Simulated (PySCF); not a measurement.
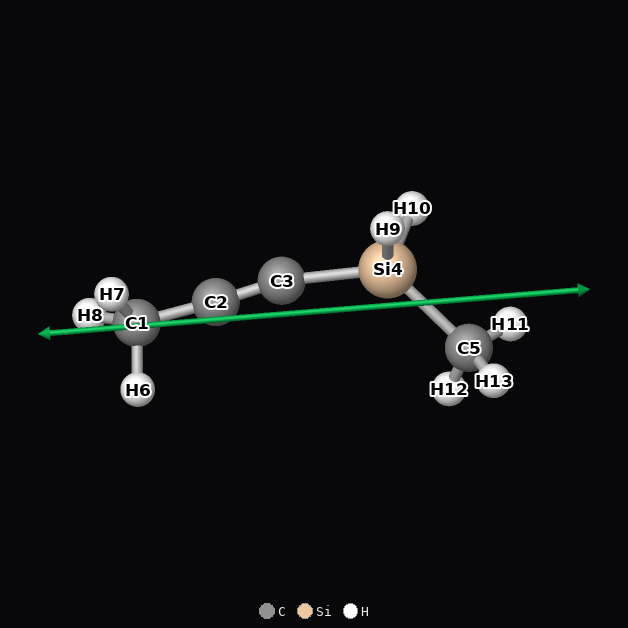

The double arrow shows the direction of the transition dipole to excited singlet state 4 (its length means nothing). Geometry: a frame of a GFN2-xTB molecular-dynamics simulation, not a minimum. Method: TDDFT PBE0/def2-SVPD, vertical, gas phase, core orbitals frozen in the response (PySCF 2.14.0).

**How is the transition polarised?**

Nearly parallel to the C3–Si4 bond.

**Give its energy, strength and character.**

6.90 eV (180 nm), oscillator strength 0.041, mainly HOMO → LUMO+2 (weight 0.67); transition dipole 1.25 D.

Timing: the TDDFT PBE0/def2-SVPD run behind this (13 atoms in its input) took 13 s (wall time) on one thread of Arm Neoverse V1, with a peak memory of 0.74 GiB. The host was shared with other jobs.
